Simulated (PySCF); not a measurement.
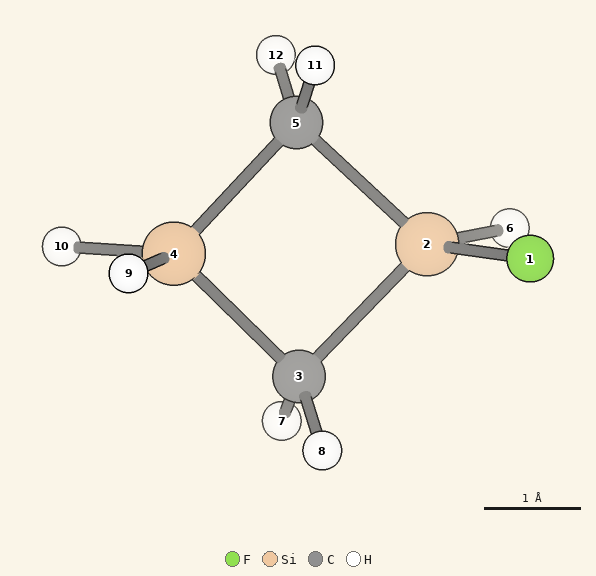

**Figure 1.** The starting structure (ball-and-stick view, seen at an oblique angle; atoms are numbered from 1 in the order of the input).

## Geometry relaxation, with input and output: C₂H₇FSi₂

C₂H₇FSi₂, computed with PBE0-D3(BJ)/def2-SVP geometry optimisation, gas phase (PySCF 2.14.0).

### The input
```
{"job": {"xc": "PBE0", "basis": "def2-SVP", "d3": "d3bj", "grid": 1, "shake": 0.01, "kind": "geom"}, "charge": 0, "multiplicity": 1}
F      1.598310    -0.713820     1.858510
Si     1.176240    -0.599160     0.283910
C     -0.631780    -1.188030     0.003220
Si    -1.183250     0.615230    -0.305210
C      0.615840     1.165940    -0.173160
H      2.297920    -1.228120    -0.384730
H     -0.732500    -1.852750    -0.837220
H     -1.045320    -1.678050     0.862210
H     -2.088420     1.148850     0.767950
H     -1.819670     0.827410    -1.609990
H      0.810570     1.917740     0.608620
H      1.041750     1.556500    -1.083150
```

The first line tells a small driver script what to run in PySCF; the rest is the geometry in Å.

Launch command:
```bash
OMP_NUM_THREADS=1 python <driver script> task.json out
```

### Log
```
step   0  E = -758.56623761  max force = 0.030867
step   1  E = -758.56877631  max force = 0.018172
step   2  E = -758.57146184  max force = 0.007251
step   3  E = -758.57185401  max force = 0.000996
step   4  E = -758.57188195  max force = 0.000435
step   5  E = -758.57189632  max force = 0.000446
optimisation converged
```

### Trajectory as extended XYZ (Å, eV, eV/Å), 6 frames, from step=0 to step=5
```
12
Properties=species:S:1:pos:R:3:forces:R:3 step=0 energy=-20641.63871
F     1.5983   -0.7138    1.8585   -0.1323   0.0886   0.0272
Si    1.1762   -0.5992    0.2839   -1.5873   0.6754   0.4634
C    -0.6318   -1.1880    0.0032    0.9800   0.6833  -0.0199
Si   -1.1832    0.6152   -0.3052    0.2178  -0.5802   0.6091
C     0.6158    1.1659   -0.1732    0.3732   0.0924   0.7711
H     2.2979   -1.2281   -0.3847    0.4875  -0.2950  -0.6451
H    -0.7325   -1.8527   -0.8372   -0.1962  -0.5639  -0.7569
H    -1.0453   -1.6781    0.8622   -0.4872  -0.5133   0.8523
H    -2.0884    1.1488    0.7680    0.1275  -0.0091  -0.0847
H    -1.8197    0.8274   -1.6100   -0.1827   0.1131  -0.4805
H     0.8106    1.9177    0.6086    0.0612  -0.0022   0.0400
H     1.0417    1.5565   -1.0832    0.3386   0.3110  -0.7759
12
Properties=species:S:1:pos:R:3:forces:R:3 step=1 energy=-20641.70779
F     1.2587    0.1931    2.1640    0.1177  -0.0043   0.3623
Si    1.1576   -0.0901    0.5766    0.2585  -0.6097  -0.9345
C    -0.1930   -1.3593    0.1660   -0.0668  -0.2247   0.0743
Si   -1.1760    0.0972   -0.5265   -0.4872   0.6052   0.0503
C     0.2920    1.3112   -0.3081   -0.1569   0.0406   0.0686
H     2.4671   -0.5129   -0.0033    0.1835   0.1641   0.2850
H     0.0268   -2.1279   -0.6056    0.2483   0.2653   0.2768
H    -0.6170   -1.8827    1.0418   -0.0887   0.1216  -0.1405
H    -2.3295    0.4771    0.3503    0.0184  -0.0191  -0.0165
H    -1.6699    0.0338   -1.9317    0.0322  -0.2012  -0.0860
H     0.1004    2.1978    0.3147   -0.0879  -0.0049   0.0100
H     0.7574    1.6574   -1.2460    0.0288  -0.1329   0.0502
12
Properties=species:S:1:pos:R:3:forces:R:3 step=2 energy=-20641.78087
F     1.2988    0.1558    2.1526    0.0904   0.0149   0.1642
Si    1.1780   -0.1094    0.5551   -0.0949  -0.2553  -0.3728
C    -0.2030   -1.3434    0.1681   -0.0648   0.0049   0.0188
Si   -1.2025    0.1183   -0.5336   -0.0506   0.2196   0.0730
C     0.2830    1.3057   -0.3014   -0.0766   0.0056   0.0295
H     2.5174   -0.4955    0.0189    0.0427   0.0956   0.1193
H     0.0488   -2.1070   -0.5853    0.0954   0.0057   0.0306
H    -0.6443   -1.8557    1.0372   -0.0158   0.0158  -0.0156
H    -2.3610    0.4944    0.3352    0.0133  -0.0154  -0.0173
H    -1.6818   -0.0048   -1.9445    0.0446  -0.0810   0.0001
H     0.0856    2.1893    0.3249    0.0112  -0.0014   0.0006
H     0.7556    1.6470   -1.2351    0.0052  -0.0091  -0.0303
12
Properties=species:S:1:pos:R:3:forces:R:3 step=3 energy=-20641.79154
F     1.3205    0.1403    2.1449    0.0213   0.0067   0.0204
Si    1.1771   -0.1207    0.5425   -0.0512  -0.0285  -0.0032
C    -0.2127   -1.3402    0.1688   -0.0332   0.0265  -0.0144
Si   -1.2099    0.1298   -0.5320    0.0229   0.0357   0.0156
C     0.2791    1.3059   -0.3003   -0.0210  -0.0115  -0.0138
H     2.5319   -0.4763    0.0306    0.0119   0.0186   0.0048
H     0.0555   -2.1041   -0.5775    0.0001  -0.0218  -0.0159
H    -0.6586   -1.8489    1.0366    0.0197  -0.0056   0.0158
H    -2.3720    0.5032    0.3295   -0.0068  -0.0069  -0.0007
H    -1.6758   -0.0279   -1.9437    0.0218  -0.0161  -0.0032
H     0.0876    2.1891    0.3283    0.0322  -0.0027   0.0060
H     0.7520    1.6446   -1.2357   -0.0177   0.0056  -0.0113
12
Properties=species:S:1:pos:R:3:forces:R:3 step=4 energy=-20641.79230
F     1.3265    0.1399    2.1437   -0.0004   0.0006  -0.0092
Si    1.1755   -0.1224    0.5413   -0.0046  -0.0003   0.0224
C    -0.2160   -1.3397    0.1699   -0.0100   0.0095  -0.0112
Si   -1.2110    0.1320   -0.5306    0.0037   0.0083   0.0119
C     0.2784    1.3057   -0.3006   -0.0123  -0.0075  -0.0097
H     2.5324   -0.4712    0.0296    0.0023   0.0019  -0.0039
H     0.0520   -2.1044   -0.5766   -0.0108  -0.0067  -0.0035
H    -0.6586   -1.8482    1.0395    0.0153  -0.0030   0.0106
H    -2.3754    0.5038    0.3286   -0.0061  -0.0032  -0.0052
H    -1.6711   -0.0334   -1.9432    0.0146  -0.0032  -0.0027
H     0.0936    2.1894    0.3290    0.0198   0.0007   0.0053
H     0.7482    1.6431   -1.2382   -0.0115   0.0029  -0.0049
12
Properties=species:S:1:pos:R:3:forces:R:3 step=5 energy=-20641.79270
F     1.3326    0.1409    2.1413   -0.0109  -0.0016  -0.0140
Si    1.1751   -0.1232    0.5396    0.0230   0.0099   0.0083
C    -0.2187   -1.3388    0.1726    0.0065  -0.0030  -0.0041
Si   -1.2123    0.1335   -0.5284   -0.0112  -0.0074   0.0146
C     0.2775    1.3054   -0.3012   -0.0016   0.0000   0.0002
H     2.5318   -0.4694    0.0250   -0.0031  -0.0065  -0.0036
H     0.0460   -2.1048   -0.5743   -0.0120   0.0014   0.0042
H    -0.6559   -1.8469    1.0455    0.0060   0.0023   0.0042
H    -2.3800    0.5041    0.3268   -0.0056   0.0007  -0.0081
H    -1.6653   -0.0374   -1.9426    0.0075   0.0031  -0.0026
H     0.1009    2.1900    0.3295    0.0052   0.0003   0.0023
H     0.7428    1.6414   -1.2416   -0.0037   0.0010  -0.0015
```

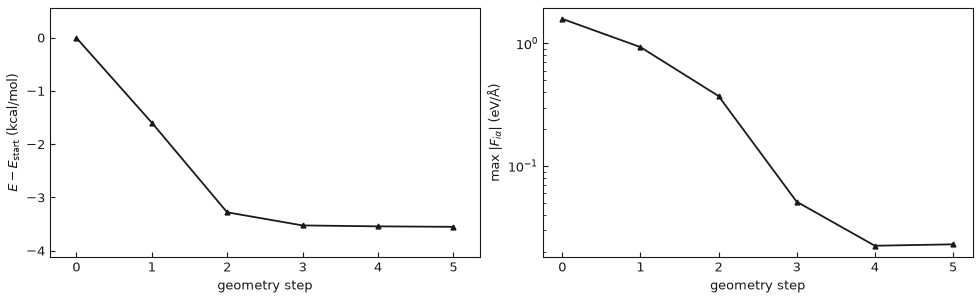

**Figure 2.** Progress of the relaxation, step by step (steps are counted from 0).

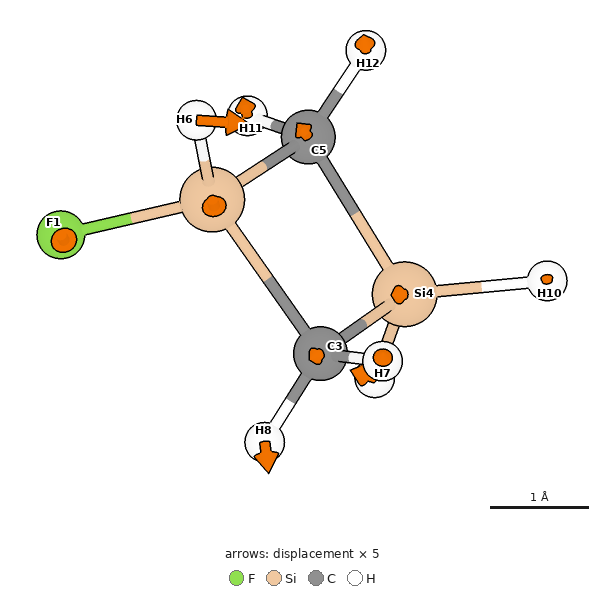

**Figure 3.** The starting structure with the displacements as orange arrows, magnified 5 times (ball-and-stick view, seen at a tilt). The two geometries are laid on each other by the best rigid fit. The energy falls by 3.55 kcal/mol in 5 geometry steps. The largest force component goes from 1.6 to 0.023 eV/Å. The largest move after the best rigid fit is that of H6, 0.11 Å. Largest moves by element: H 0.11 Å, F 0.08 Å, Si 0.07 Å, C 0.04 Å. Distances before and after: Si2–H6 1.449 → 1.492 Å, Si2–C3 1.922 → 1.885 Å, C3–H8 1.072 → 1.101 Å, Si4–H10 1.467 → 1.495 Å. Among the angles that change: C3–Si2–H6 121.8° → 117.1°, C3–Si2–C5 88.4° → 92.9°, F1–Si2–H6 102.4° → 106.8°. (Atoms are counted from 1 in the order of the input.)

### Results in brief

- outcome: converged
- total energy: −758.571896 hartree
- dipole moment: 1.53 D
- point group: Cs
- hardware: 1 CPU thread, shared host
- wall time: 31 s
- peak memory: 0.48 GiB

Hardware used: one thread of Arm Neoverse V1. The machine was shared with other jobs.
